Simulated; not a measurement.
Geometry relaxation of CH₅ClMg

The run: geometry relaxation of CH₅ClMg. Method and program: RKS CAM-B3LYP-D4/def2-SVP.

The input holds or restrains some coordinates. It belongs to a series of runs on one base structure; here: pulled along the bonds that form and break, towards end B.

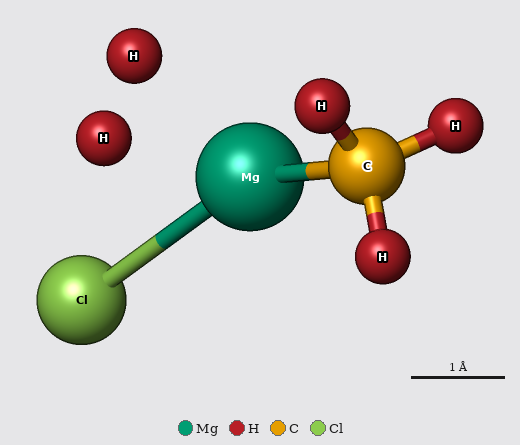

**Figure 1.** The structure as given in the input (ball-and-stick view, seen at a tilt). Sticks mark near contacts.

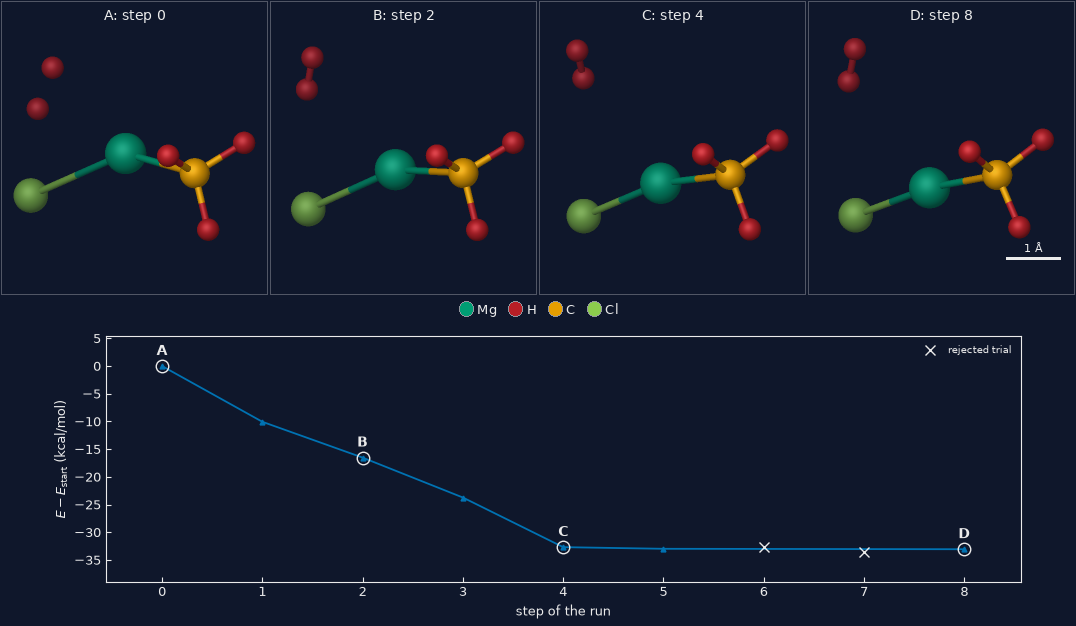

**Figure 2.** Frames of the restrained relaxation (ball-and-stick view, seen at a tilt) above the curves, on which the letters mark them (the first geometry is step 0 here and step 1 in the log).

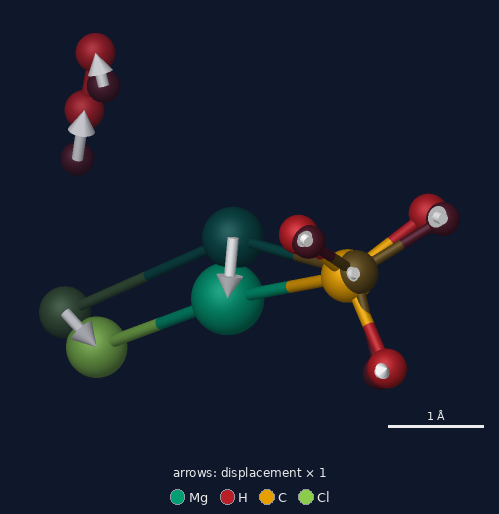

**Figure 3.** Start (faint) and end (solid) with the displacements as white arrows, at true length (ball-and-stick view, seen at a tilt). The two geometries are laid on each other by the best rigid fit. The atom that moves furthest after the best rigid fit is Mg1 (0.65 Å). By element the largest moves are Mg 0.65 Å, H 0.58 Å, Cl 0.51 Å, C 0.13 Å. Distances before and after: Mg1–Cl5 2.838 → 2.379 Å, H2–H4 0.979 → 0.705 Å, Mg1–C3 2.089 → 2.062 Å, C3–H8 1.087 → 1.105 Å. New bonds form: H2–H4 (0.98 → 0.71 Å). Among the angles that change: C3–Mg1–Cl5 153.7° → 174.0°, Mg1–C3–H6 107.8° → 112.2°. Over 8 geometry steps the energy falls by 33.1 kcal/mol. The largest force component goes from 1.7 to 2.3 eV/Å. The line search rejected the trial steps at points 6, 7 (counted from 0) and went back. (Atoms are counted from 1 in the order of the input.)

The input and output of the run follow.

## Input file
```yaml
crystal:
  periodic: [false, false, false]
  atoms:
    - { symbol: Mg, position_ang: [0.2936, -0.0309, -0.2627] }
    - { symbol: H, position_ang: [0.5422, 1.3611, -2.0373] }
    - { symbol: C, position_ang: [-0.6894, -0.1831, 1.5745] }
    - { symbol: H, position_ang: [0.9455, 0.546, -2.3994] }
    - { symbol: Cl, position_ang: [1.5464, -1.0979, -2.575] }
    - { symbol: H, position_ang: [-1.7247, 0.1127, 1.424] }
    - { symbol: H, position_ang: [-0.2433, 0.4864, 2.304] }
    - { symbol: H, position_ang: [-0.6703, -1.1942, 1.9721] }
basis:
  gaussian: { orbitals: def2-SVP }
hamiltonian:
  xc: cam_b3lyp
  dispersion: d4
relax:
  f_tol: 0.15
  max_steps: 25
  restrain:
    - { distance: [0, 4], at: 2.43, k: 30.0 }
    - { distance: [3, 1], at: 0.62, k: 30.0 }
    - { distance: [0, 1], at: 3.02, k: 30.0 }
    - { distance: [3, 4], at: 2.63, k: 30.0 }
```

Launched with:
```bash
dft run input.yaml --threads 2 --pin off --max-ram 3072MiB --backend cpu --events-out ev --progress --plain --runs-dir out
```

## The program's output
```
The last accepted step is kept in [file] (removed where the run ends without a failure and the disk answers)
Engine: dft, x86_64-unknown-linux-gnu
Functional definition: CAM-B3LYP
  parameter alpha = 0.19
  parameter beta = 0.46
  parameter omega = 0.33/bohr
  parameter ac = 0.81
  exchange = (1 - alpha - beta)*b88_x + beta*b88_x_sr(omega) + alpha*exact_x + beta*exact_x_lr(omega)
  correlation = (1 - ac)*vwn5_c + ac*lyp_c
756 factors; integrals over basis functions are off by at most 3.3e-4 eV
293 factors; integrals over basis functions are off by at most 3.7e-6 eV
mean field evaluation 1: about -19073.2295 eV, gradient 4.3e1 eV
mean field evaluation 2: about -19072.6648 eV, gradient 4.4e1 eV
mean field evaluation 4: about -19078.0943 eV, gradient 1.2e0 eV
mean field evaluation 8: about -19078.1240 eV, gradient 1.2e-2 eV
mean field -19078.12402570 eV, -701.1081263277 hartree, gradient 4.0e-5 eV, S^2 0.000000; 0 other end points of the search recorded, 0 dependent functions left out
the calculation of the forces begins
reference -19078.12415474 eV, -701.1081310697 hartree; 20, 20 occupied and 55, 55 virtual orbitals, 756 factors
relax step   1: F+E_penalty+E_count = -19078.22430415 eV  Δ(F+E_penalty+E_count) = +0.000e0 eV  max|allowed force component| = 1.729e0 eV/Å  E_restraint = 24.26593811 eV  max|allowed force component, restraints' pulls added| = 3.482e1 eV/Å  Δτ_max = 0.0000 Å  (25 SCF iters, accepted)
  distance Mg 0 - Cl 4 = 2.8381 Å
  distance H 3 - H 1 = 0.9789 Å
  distance Mg 0 - H 1 = 2.2691 Å
  distance H 3 - Cl 4 = 1.7591 Å
these checks for a lower state are left out or cut short: starts, cluster_reference, orbital_swaps, neighbouring_geometries, increment
756 factors; integrals over basis functions are off by at most 3.3e-4 eV
293 factors; integrals over basis functions are off by at most 3.5e-6 eV
mean field evaluation 16: about -19078.0747 eV, gradient 9.9e0 eV
mean field -19078.57204252 eV, -701.1245906419 hartree, gradient 2.4e-5 eV, S^2 0.000000; 0 other end points of the search recorded, 0 dependent functions left out
[... from here on the field's lines of each further geometry are left out, up to the last ...]
relax step   2: F+E_penalty+E_count = -19078.66042497 eV  Δ(F+E_penalty+E_count) = -4.361e-1 eV  max|allowed force component| = 1.898e0 eV/Å  E_restraint = 11.26837103 eV  max|allowed force component, restraints' pulls added| = 2.094e1 eV/Å  Δτ_max = 0.1949 Å  (30 SCF iters, accepted)
relax step   3: F+E_penalty+E_count = -19078.94080463 eV  Δ(F+E_penalty+E_count) = -2.804e-1 eV  max|allowed force component| = 4.172e0 eV/Å  E_restraint = 2.88204894 eV  max|allowed force component, restraints' pulls added| = 8.602e0 eV/Å  Δτ_max = 0.1944 Å  (30 SCF iters, accepted)
relax step   4: F+E_penalty+E_count = -19079.25324804 eV  Δ(F+E_penalty+E_count) = -3.124e-1 eV  max|allowed force component| = 5.778e0 eV/Å  E_restraint = 0.05751334 eV  max|allowed force component, restraints' pulls added| = 5.919e0 eV/Å  Δτ_max = 0.1949 Å  (29 SCF iters, accepted)
relax step   5: F+E_penalty+E_count = -19079.64152258 eV  Δ(F+E_penalty+E_count) = -3.883e-1 eV  max|allowed force component| = 1.559e0 eV/Å  E_restraint = 0.17331482 eV  max|allowed force component, restraints' pulls added| = 6.496e-1 eV/Å  Δτ_max = 0.1949 Å  (29 SCF iters, accepted)
relax step   6: F+E_penalty+E_count = -19079.65440136 eV  Δ(F+E_penalty+E_count) = -1.288e-2 eV  max|allowed force component| = 2.287e0 eV/Å  E_restraint = 0.14758904 eV  max|allowed force component, restraints' pulls added| = 1.081e-1 eV/Å  Δτ_max = 0.2000 Å  (29 SCF iters, accepted)
relax step   7: F+E_penalty+E_count = -19079.64219715 eV  Δ(F+E_penalty+E_count) = +1.220e-2 eV  max|allowed force component| = 1.669e0 eV/Å  E_restraint = 0.63195543 eV  max|allowed force component, restraints' pulls added| = 4.960e0 eV/Å  Δτ_max = 0.1942 Å  (28 SCF iters, rejected (line search))
relax step   8: F+E_penalty+E_count = -19079.67834885 eV  Δ(F+E_penalty+E_count) = -2.395e-2 eV  max|allowed force component| = 1.920e0 eV/Å  E_restraint = 0.17452321 eV  max|allowed force component, restraints' pulls added| = 6.825e-1 eV/Å  Δτ_max = 0.0432 Å  (30 SCF iters, rejected (line search))
the calculation of the forces begins
reference -19079.57083827 eV, -701.1612957088 hartree; 20, 20 occupied and 55, 55 virtual orbitals, 756 factors
relax step   9: F+E_penalty+E_count = -19079.65781683 eV  Δ(F+E_penalty+E_count) = -3.415e-3 eV  max|allowed force component| = 2.286e0 eV/Å  E_restraint = 0.14920601 eV  max|allowed force component, restraints' pulls added| = 9.516e-2 eV/Å  Δτ_max = 0.0208 Å  (23 SCF iters, accepted)
  distance Mg 0 - Cl 4 = 2.3788 Å
  distance H 3 - H 1 = 0.7053 Å
  distance Mg 0 - H 1 = 3.0178 Å
  distance H 3 - Cl 4 = 2.6363 Å
756 factors; integrals over basis functions are off by at most 3.4e-4 eV
293 factors; integrals over basis functions are off by at most 2.9e-6 eV
mean field -19079.57071207 eV, -701.1612910711 hartree, gradient 2.3e-5 eV, S^2 0.000000; 1 other end points of the search recorded, 0 dependent functions left out
the calculation of the forces begins
reference -19079.57083827 eV, -701.1612957088 hartree; 20, 20 occupied and 55, 55 virtual orbitals, 756 factors
Total energy: -19079.65794303 eV, -701.1644967498 hartree
Atom 0 at     0.376208    -0.677409    -0.271379 Å, force     0.814994    -0.504670    -1.269597 eV/Å
Atom 1 at     0.447811     1.689206    -2.142561 Å, force    -1.087336     2.285998     0.649976 eV/Å
Atom 2 at    -0.638239    -0.224145     1.465252 Å, force    -0.056113    -0.046158     0.075697 eV/Å
Atom 3 at     0.734107     1.064870    -2.302946 Å, force     1.046868    -2.182315    -0.642167 eV/Å
Atom 4 at     1.589883    -1.425419    -2.175618 Å, force    -0.750774     0.372898     1.235782 eV/Å
Atom 5 at    -1.646610     0.174586     1.266690 Å, force     0.019446    -0.009605    -0.003689 eV/Å
Atom 6 at    -0.103313     0.525629     2.070127 Å, force     0.002099    -0.007916     0.001399 eV/Å
Atom 7 at    -0.759847    -1.127219     2.090636 Å, force     0.010816     0.091768    -0.047401 eV/Å
Dipole moment:    -0.288233     0.243579     0.398407 e Å
```

## Trajectory as extended XYZ (Å, eV, eV/Å), 9 frames, from step=1 to step=9
```
8
Properties=species:S:1:pos:R:3:forces:R:3 step=1 energy=-19078.22430
Mg    0.2936   -0.0309   -0.2627    0.6803  -0.4453  -1.7293
H     0.5422    1.3611   -2.0373    0.4305  -1.1690  -0.1013
C    -0.6894   -0.1831    1.5745    0.4163   0.1403  -0.7417
H     0.9455    0.5460   -2.3994   -0.7689   1.4389   0.8047
Cl    1.5464   -1.0979   -2.5750   -0.4748   0.0465   1.2458
H    -1.7247    0.1127    1.4240   -0.4846   0.1256   0.0168
H    -0.2433    0.4864    2.3040    0.1672   0.3036   0.3776
H    -0.6703   -1.1942    1.9721    0.0341  -0.4406   0.1274
8
Properties=species:S:1:pos:R:3:forces:R:3 step=2 energy=-19078.66042
Mg    0.3273   -0.1623   -0.2434    0.9317  -0.9624  -1.8981
H     0.5743    1.4184   -2.1658   -0.2967   0.5546   0.3079
C    -0.6871   -0.1837    1.5714    0.2683   0.2136  -0.5304
H     0.8749    0.7247   -2.3664   -0.0100   0.1221  -0.0612
Cl    1.5504   -1.2020   -2.4986   -0.7143   0.1480   1.7993
H    -1.7273    0.1135    1.4238   -0.3109   0.0711  -0.0017
H    -0.2421    0.4883    2.3059    0.1285   0.1976   0.2446
H    -0.6704   -1.1968    1.9733    0.0035  -0.3446   0.1396
8
Properties=species:S:1:pos:R:3:forces:R:3 step=3 energy=-19078.94080
Mg    0.3793   -0.3317   -0.2437    0.8027  -0.9304  -1.6563
H     0.5774    1.5237   -2.2602   -1.7203   4.1720   0.9821
C    -0.6824   -0.1822    1.5629    0.2760   0.0358  -0.4602
H     0.8257    0.9107   -2.3939    1.5798  -3.7860  -0.9311
Cl    1.5407   -1.3261   -2.3696   -0.8899   0.5480   1.9231
H    -1.7293    0.1141    1.4228   -0.1101   0.0216  -0.0750
H    -0.2405    0.4901    2.3069    0.1172   0.0904   0.0568
H    -0.6709   -1.1986    1.9750   -0.0553  -0.1514   0.1606
8
Properties=species:S:1:pos:R:3:forces:R:3 step=4 energy=-19079.25325
Mg    0.4200   -0.4881   -0.2479    0.4415  -0.5815  -1.0223
H     0.5663    1.6439   -2.3283   -2.3558   5.7783   1.3157
C    -0.6704   -0.1916    1.5476    0.2734  -0.1286  -0.3900
H     0.8032    1.0587   -2.4578    2.2987  -5.6082  -1.3037
Cl    1.5069   -1.4187   -2.2015   -0.7192   0.5550   1.4618
H    -1.7200    0.1112    1.4088    0.0336  -0.0133  -0.1296
H    -0.2295    0.4873    2.2928    0.1139   0.0122  -0.0892
H    -0.6764   -1.2026    1.9865   -0.0860  -0.0140   0.1573
8
Properties=species:S:1:pos:R:3:forces:R:3 step=5 energy=-19079.64152
Mg    0.3696   -0.5895   -0.2715    0.6014  -0.5499  -1.0636
H     0.4156    1.6389   -2.3085   -1.4152   1.5585   0.1335
C    -0.6545   -0.2189    1.5134    0.1018  -0.0378  -0.1687
H     0.9190    1.1302   -2.3182    1.3496  -1.4165  -0.1284
Cl    1.5057   -1.4333   -2.1865   -0.6635   0.4401   1.2796
H    -1.6905    0.1205    1.3405    0.0795  -0.0349   0.0046
H    -0.1623    0.5259    2.1627   -0.0211  -0.0813  -0.0742
H    -0.7025   -1.1737    2.0684   -0.0325   0.1217   0.0172
8
Properties=species:S:1:pos:R:3:forces:R:3 step=6 energy=-19079.65440
Mg    0.3763   -0.6739   -0.2741    0.8145  -0.5131  -1.2683
H     0.4444    1.6905   -2.1525   -1.0954   2.2868   0.5527
C    -0.6376   -0.2230    1.4636   -0.0642  -0.0644   0.0811
H     0.7349    1.0606   -2.2826    1.0575  -2.1828  -0.5519
Cl    1.5898   -1.4271   -2.1779   -0.7540   0.3814   1.2432
H    -1.6465    0.1754    1.2666    0.0226  -0.0118  -0.0041
H    -0.1032    0.5257    2.0698    0.0065  -0.0042   0.0048
H    -0.7582   -1.1281    2.0874    0.0126   0.1081  -0.0574
8
Properties=species:S:1:pos:R:3:forces:R:3 step=7 energy=-19079.64220 accepted=F
Mg    0.3234   -0.8176   -0.2418    1.1501  -0.4963  -1.6690
H     0.3122    1.6575   -2.0367    0.8319  -0.6327  -0.5750
C    -0.6322   -0.2622    1.4543   -0.3849   0.0087   1.0552
H     0.8485    1.1699   -2.3960   -0.9115   0.7340   0.6274
Cl    1.6185   -1.3907   -2.1602   -0.8144   0.2189   1.2542
H    -1.6107    0.2062    1.2161    0.1906  -0.1421   0.0954
H    -0.0272    0.5304    1.9649   -0.3024  -0.4514  -0.1248
H    -0.8325   -1.0934    2.1995    0.2407   0.7609  -0.6634
8
Properties=species:S:1:pos:R:3:forces:R:3 step=8 energy=-19079.67835 accepted=F
Mg    0.3771   -0.6894   -0.2708    0.8492  -0.5014  -1.3022
H     0.4621    1.7004   -2.1174   -0.7670   1.9199   0.6159
C    -0.6362   -0.2253    1.4590   -0.0931  -0.0637   0.1372
H     0.6993    1.0531   -2.3059    0.7302  -1.8188  -0.6072
Cl    1.6021   -1.4240   -2.1735   -0.7679   0.3618   1.2334
H    -1.6414    0.1801    1.2568    0.0250  -0.0132  -0.0035
H    -0.0963    0.5266    2.0570    0.0006  -0.0101   0.0062
H    -0.7667   -1.1214    2.0950    0.0229   0.1254  -0.0798
8
Properties=species:S:1:pos:R:3:forces:R:3 step=9 energy=-19079.65782
Mg    0.3762   -0.6774   -0.2714    0.8150  -0.5047  -1.2696
H     0.4478    1.6892   -2.1426   -1.0873   2.2860   0.6500
C    -0.6382   -0.2241    1.4653   -0.0561  -0.0462   0.0757
H     0.7341    1.0649   -2.3029    1.0469  -2.1823  -0.6422
Cl    1.5899   -1.4254   -2.1756   -0.7508   0.3729   1.2358
H    -1.6466    0.1746    1.2667    0.0194  -0.0096  -0.0037
H    -0.1033    0.5256    2.0701    0.0021  -0.0079   0.0014
H    -0.7598   -1.1272    2.0906    0.0108   0.0918  -0.0474
```

## Results in brief

```csv
quantity,value
outcome,converged under the restraints of the input
total energy,−19079.6579 eV
mean-field energy,−19079.5708 eV
"largest force (length of the vector) at the end, held atoms and coordinates included",2.614 eV/Å
hardware,"2 threads of Intel Xeon (Sapphire Rapids), 16 GiB of memory available, shared host"
wall time,15 s (CPU time 27 s)
peak memory,0.17 GiB
```
